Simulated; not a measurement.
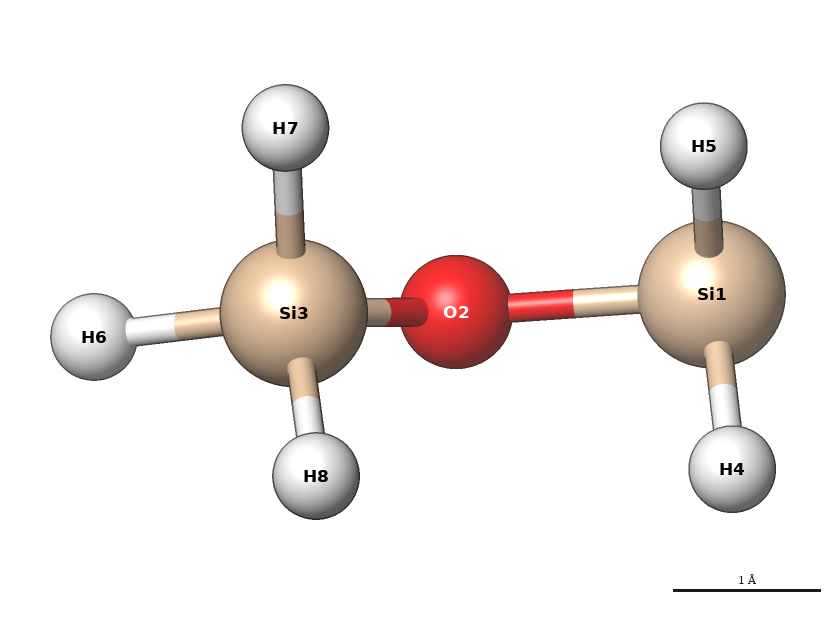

Orthographic view with a scale bar. The species has charge −1 and is a spin singlet. Computed geometry: PBE0-D4/def2-TZVPD optimisation. No frequency run is at hand to confirm it as a minimum.

Write Cartesian coordinates in Å in the frame of the picture: x to the right, y up, z towards the viewer, origin at the mean of the atomic positions.

```xyz
8
H5OSi2
Si   1.80   0.10  -0.83
O    0.05  -0.02  -1.10
Si  -1.06  -0.02   0.06
H    1.94  -1.09   0.15
H    1.74   1.12   0.35
H   -2.43  -0.19  -0.55
H   -1.12   1.24   0.86
H   -0.91  -1.14   1.05
```

The PBE0-D4/def2-TZVPD relaxation behind this (8 atoms in its input) took 78 s (wall time) on 2 threads of Arm Neoverse V1. The host was shared, so the time is rough. The program was a development build.
